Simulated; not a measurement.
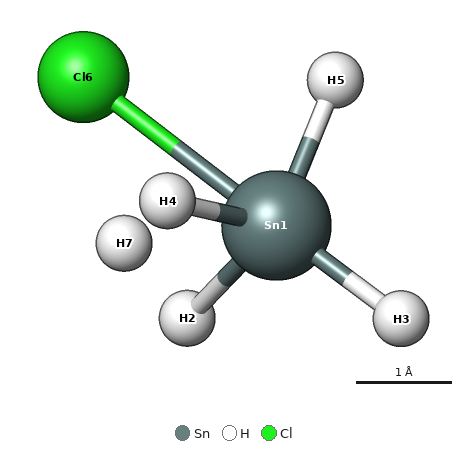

Fig. 1: The starting structure (ball-and-stick view, seen at a tilt; atoms are numbered from 1 in the order of the input). Sticks mark near contacts. Bond lengths as drawn: Cl–Sn 2.71 Å and H–Sn 1.74 to 2.09 Å.

**Geometry relaxation, with input and output: SnH5Cl (part 1 of 2)**

The run: geometry relaxation of SnH5Cl. Method and program: RKS B3LYP-D4/def2-SVP.

The input holds or restrains some coordinates. It belongs to a series of runs on one base structure; here: pulled along the bonds that form and break, towards end B. Figures and captions count atoms from 1; the log counts them from 0 in places.

## Output
```
The last accepted step is kept in [file] (removed where the run ends without a failure and the disk answers)
Engine: dft, aarch64-unknown-linux-gnu
Functional definition: B3LYP
  parameter a0 = 0.2
  parameter ax = 0.72
  parameter ac = 0.81
  exchange = (1 - a0 - ax)*slater_x + ax*b88_x + a0*exact_x
  correlation = (1 - ac)*vwn_rpa_c + ac*lyp_c
817 factors; integrals over basis functions are off by at most 5.2e-4 eV
mean field evaluation 1: about -18429.2514 eV, gradient 2.1e1 eV
mean field evaluation 2: about -18421.8807 eV, gradient 5.0e1 eV
mean field evaluation 4: about -18430.6854 eV, gradient 1.6e0 eV
mean field evaluation 8: about -18430.6908 eV, gradient 5.6e-2 eV
mean field evaluation 16: about -18430.6908 eV, gradient 3.5e-5 eV
mean field -18430.69080141 eV, -677.3153941807 hartree, gradient 3.5e-5 eV, S^2 0.000000; 0 other end points of the search recorded, 0 dependent functions left out
the calculation of the forces begins
reference -18430.69104473 eV, -677.3154031227 hartree; 22, 22 occupied and 47, 47 virtual orbitals, 817 factors
relax step   1: F+E_penalty+E_count = -18430.91993654 eV  Δ(F+E_penalty+E_count) = +0.000e0 eV  max|allowed force component| = 1.809e0 eV/Å  E_restraint = 19.66665367 eV  max|allowed force component, restraints' pulls added| = 2.589e1 eV/Å  Δτ_max = 0.0000 Å  (26 SCF iters, accepted)
  distance Sn 0 - Cl 5 = 2.7099 Å
  distance H 6 - H 1 = 1.0358 Å
  distance Sn 0 - H 1 = 2.0900 Å
  distance H 6 - Cl 5 = 1.9722 Å
these checks for a lower state are left out or cut short: starts, cluster_reference, orbital_swaps, neighbouring_geometries, increment
817 factors; integrals over basis functions are off by at most 4.8e-4 eV
mean field -18431.15213725 eV, -677.3323479605 hartree, gradient 7.6e-6 eV, S^2 0.000000; 0 other end points of the search recorded, 0 dependent functions left out
the calculation of the forces begins
reference -18431.15238074 eV, -677.3323569085 hartree; 22, 22 occupied and 47, 47 virtual orbitals, 817 factors
relax step   2: F+E_penalty+E_count = -18431.35672431 eV  Δ(F+E_penalty+E_count) = -4.368e-1 eV  max|allowed force component| = 1.041e0 eV/Å  E_restraint = 7.04533032 eV  max|allowed force component, restraints' pulls added| = 1.444e1 eV/Å  Δτ_max = 0.1950 Å  (32 SCF iters, accepted)
  distance Sn 0 - Cl 5 = 2.6616 Å
  distance H 6 - H 1 = 0.8268 Å
  distance Sn 0 - H 1 = 2.4421 Å
  distance H 6 - Cl 5 = 2.2085 Å
these checks for a lower state are left out or cut short: starts, cluster_reference, orbital_swaps, neighbouring_geometries, increment
817 factors; integrals over basis functions are off by at most 3.0e-4 eV
mean field evaluation 32: about -18431.3888 eV, gradient 1.8e-5 eV
mean field -18431.38884728 eV, -677.3410468935 hartree, gradient 1.8e-5 eV, S^2 0.000000; 0 other end points of the search recorded, 0 dependent functions left out
the calculation of the forces begins
reference -18431.38908796 eV, -677.3410557383 hartree; 22, 22 occupied and 47, 47 virtual orbitals, 817 factors
relax step   3: F+E_penalty+E_count = -18431.58753714 eV  Δ(F+E_penalty+E_count) = -2.308e-1 eV  max|allowed force component| = 3.112e0 eV/Å  E_restraint = 0.91963215 eV  max|allowed force component, restraints' pulls added| = 6.120e0 eV/Å  Δτ_max = 0.1942 Å  (34 SCF iters, accepted)
  distance Sn 0 - Cl 5 = 2.5362 Å
  distance H 6 - H 1 = 0.6957 Å
  distance Sn 0 - H 1 = 2.7563 Å
  distance H 6 - Cl 5 = 2.4682 Å
these checks for a lower state are left out or cut short: starts, cluster_reference, orbital_swaps, neighbouring_geometries, increment
817 factors; integrals over basis functions are off by at most 3.3e-4 eV
mean field -18432.09712807 eV, -677.3670757323 hartree, gradient 1.6e-5 eV, S^2 0.000000; 0 other end points of the search recorded, 0 dependent functions left out
the calculation of the forces begins
reference -18432.09737233 eV, -677.3670847088 hartree; 22, 22 occupied and 47, 47 virtual orbitals, 817 factors
relax step   4: F+E_penalty+E_count = -18432.29276241 eV  Δ(F+E_penalty+E_count) = -7.052e-1 eV  max|allowed force component| = 3.344e0 eV/Å  E_restraint = 0.04411800 eV  max|allowed force component, restraints' pulls added| = 2.554e0 eV/Å  Δτ_max = 0.1947 Å  (28 SCF iters, accepted)
  distance Sn 0 - Cl 5 = 2.4507 Å
  distance H 6 - H 1 = 0.6882 Å
  distance Sn 0 - H 1 = 2.9284 Å
  distance H 6 - Cl 5 = 2.5511 Å
these checks for a lower state are left out or cut short: starts, cluster_reference, orbital_swaps, neighbouring_geometries, increment
817 factors; integrals over basis functions are off by at most 3.2e-4 eV
mean field -18432.63166647 eV, -677.3867196563 hartree, gradient 1.3e-5 eV, S^2 0.000000; 0 other end points of the search recorded, 0 dependent functions left out
the calculation of the forces begins
reference -18432.63191381 eV, -677.3867287459 hartree; 22, 22 occupied and 47, 47 virtual orbitals, 817 factors
relax step   5: F+E_penalty+E_count = -18432.82597496 eV  Δ(F+E_penalty+E_count) = -5.332e-1 eV  max|allowed force component| = 2.574e0 eV/Å  E_restraint = 0.03748004 eV  max|allowed force component, restraints' pulls added| = 1.227e0 eV/Å  Δτ_max = 0.1950 Å  (26 SCF iters, accepted)
  distance Sn 0 - Cl 5 = 2.4282 Å
  distance H 6 - H 1 = 0.7029 Å
  distance Sn 0 - H 1 = 2.9557 Å
  distance H 6 - Cl 5 = 2.5612 Å
these checks for a lower state are left out or cut short: starts, cluster_reference, orbital_swaps, neighbouring_geometries, increment
817 factors; integrals over basis functions are off by at most 3.3e-4 eV
mean field -18433.03642945 eV, -677.4015944216 hartree, gradient 9.7e-6 eV, S^2 0.000000; 0 other end points of the search recorded, 0 dependent functions left out
the calculation of the forces begins
reference -18433.03667555 eV, -677.4016034655 hartree; 22, 22 occupied and 47, 47 virtual orbitals, 817 factors
relax step   6: F+E_penalty+E_count = -18433.23047441 eV  Δ(F+E_penalty+E_count) = -4.045e-1 eV  max|allowed force component| = 1.478e0 eV/Å  E_restraint = 0.06945199 eV  max|allowed force component, restraints' pulls added| = 8.587e-1 eV/Å  Δτ_max = 0.1916 Å  (26 SCF iters, accepted)
  distance Sn 0 - Cl 5 = 2.4150 Å
  distance H 6 - H 1 = 0.7263 Å
  distance Sn 0 - H 1 = 2.9532 Å
  distance H 6 - Cl 5 = 2.5640 Å
these checks for a lower state are left out or cut short: starts, cluster_reference, orbital_swaps, neighbouring_geometries, increment
817 factors; integrals over basis functions are off by at most 3.3e-4 eV
mean field evaluation 64: about -18433.3128 eV, gradient 6.5e-6 eV
mean field -18433.31277192 eV, -677.4117498198 hartree, gradient 6.9e-6 eV, S^2 0.000000; 0 other end points of the search recorded, 0 dependent functions left out
the calculation of the forces begins
reference -18433.31301691 eV, -677.4117588231 hartree; 22, 22 occupied and 47, 47 virtual orbitals, 817 factors
relax step   7: F+E_penalty+E_count = -18433.50697168 eV  Δ(F+E_penalty+E_count) = -2.765e-1 eV  max|allowed force component| = 1.224e0 eV/Å  E_restraint = 0.07799195 eV  max|allowed force component, restraints' pulls added| = 1.107e0 eV/Å  Δτ_max = 0.1902 Å  (26 SCF iters, accepted)
  distance Sn 0 - Cl 5 = 2.4102 Å
  distance H 6 - H 1 = 0.7315 Å
  distance Sn 0 - H 1 = 2.9497 Å
  distance H 6 - Cl 5 = 2.5703 Å
these checks for a lower state are left out or cut short: starts, cluster_reference, orbital_swaps, neighbouring_geometries, increment
817 factors; integrals over basis functions are off by at most 3.3e-4 eV
mean field -18433.47189654 eV, -677.4175975418 hartree, gradient 2.3e-5 eV, S^2 0.000000; 0 other end points of the search recorded, 0 dependent functions left out
the calculation of the forces begins
reference -18433.47213951 eV, -677.4176064710 hartree; 22, 22 occupied and 47, 47 virtual orbitals, 817 factors
relax step   8: F+E_penalty+E_count = -18433.66649432 eV  Δ(F+E_penalty+E_count) = -1.595e-1 eV  max|allowed force component| = 1.609e0 eV/Å  E_restraint = 0.06060355 eV  max|allowed force component, restraints' pulls added| = 3.463e-1 eV/Å  Δτ_max = 0.1949 Å  (25 SCF iters, accepted)
  distance Sn 0 - Cl 5 = 2.4035 Å
  distance H 6 - H 1 = 0.7214 Å
  distance Sn 0 - H 1 = 2.9550 Å
  distance H 6 - Cl 5 = 2.5719 Å
these checks for a lower state are left out or cut short: starts, cluster_reference, orbital_swaps, neighbouring_geometries, increment
817 factors; integrals over basis functions are off by at most 3.3e-4 eV
mean field -18433.54101368 eV, -677.4201375499 hartree, gradient 2.6e-5 eV, S^2 0.000000; 0 other end points of the search recorded, 0 dependent functions left out
the calculation of the forces begins
reference -18433.54125731 eV, -677.4201465032 hartree; 22, 22 occupied and 47, 47 virtual orbitals, 817 factors
relax step   9: F+E_penalty+E_count = -18433.73588210 eV  Δ(F+E_penalty+E_count) = -6.939e-2 eV  max|allowed force component| = 1.670e0 eV/Å  E_restraint = 0.05563250 eV  max|allowed force component, restraints' pulls added| = 1.333e-1 eV/Å  Δτ_max = 0.1997 Å  (24 SCF iters, accepted)
  distance Sn 0 - Cl 5 = 2.4017 Å
  distance H 6 - H 1 = 0.7187 Å
  distance Sn 0 - H 1 = 2.9535 Å
  distance H 6 - Cl 5 = 2.5742 Å
817 factors; integrals over basis functions are off by at most 3.3e-4 eV
mean field evaluation 96: about -18433.5410 eV, gradient 4.9e-5 eV
```

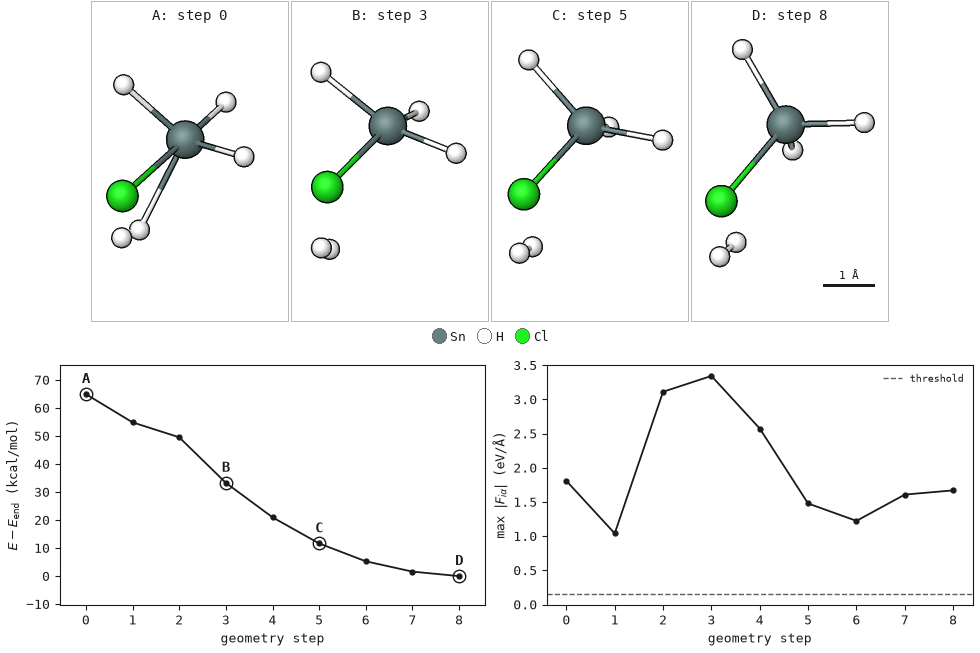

Fig. 2: Frames of the restrained relaxation (ball-and-stick view, seen at a tilt) above the curves, on which the letters mark them (the first geometry is step 0 here and step 1 in the log).

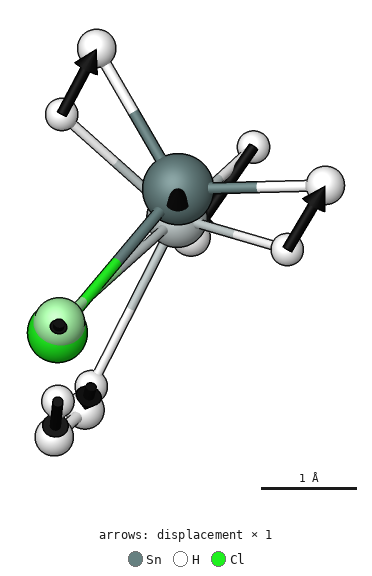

Fig. 3: Start (faint) and end (solid) with the displacements as black arrows, at true length (ball-and-stick view, seen at a tilt). The two geometries are laid on each other by the best rigid fit. H3 moves most after the best rigid fit: 1.20 Å. Largest moves by element: H 1.20 Å, Sn 0.69 Å, Cl 0.18 Å. Among the contacts that change: Sn1–H2 2.090 → 2.954 Å, H2–H7 1.036 → 0.719 Å, Sn1–Cl6 2.710 → 2.402 Å, Sn1–H4 1.739 → 1.714 Å. New bonds form: H2–H7 (1.04 → 0.72 Å). Among the angles that change: H3–Sn1–Cl6 178.9° → 113.6°, H4–Sn1–Cl6 70.0° → 104.5°, H4–Sn1–H5 109.5° → 114.2°. After 8 geometry steps the energy has fallen by 64.9 kcal/mol. The largest force component goes from 1.8 to 1.7 eV/Å. (Atoms are counted from 1 in the order of the input.)

```
mean field -18433.54101368 eV, -677.4201375499 hartree, gradient 2.6e-5 eV, S^2 0.000000; 1 other end points of the search recorded, 0 dependent functions left out
the calculation of the forces begins
reference -18433.54125731 eV, -677.4201465032 hartree; 22, 22 occupied and 47, 47 virtual orbitals, 817 factors
Total energy: -18433.73612573 eV, -677.4273077853 hartree
Atom 0 at    -0.518307     0.000000    -0.439603 Å, force    -0.167169    -0.000000    -0.201500 eV/Å
Atom 1 at     0.207499    -0.000000     2.423328 Å, force     1.670066    -0.000000    -0.143251 eV/Å
Atom 2 at     0.963667     0.000000     0.424009 Å, force    -0.109239     0.000000     0.025850 eV/Å
Atom 3 at    -0.660616     1.439296    -1.359072 Å, force    -0.034461    -0.020964    -0.038326 eV/Å
Atom 4 at    -0.660616    -1.439296    -1.359072 Å, force    -0.034461     0.020964    -0.038326 eV/Å
Atom 5 at    -2.456353     0.000000     0.978896 Å, force     0.169753     0.000000    -0.225015 eV/Å
Atom 6 at    -0.480972    -0.000000     2.629413 Å, force    -1.494488     0.000000     0.620566 eV/Å
Dipole moment:     0.402724    -0.000000    -0.298620 e Å
```

Cost: the B3LYP-D4/def2-SVP relaxation behind this (7 atoms in its input) needed 23 s on one thread of Arm Neoverse V2, with a peak memory of 0.14 GiB. Command: `dft run input.yaml --threads 1 --pin off --max-ram 2048MiB --backend cpu --events-out ev --progress --plain --runs-dir out`. The host was shared with other jobs. The program was a development build.
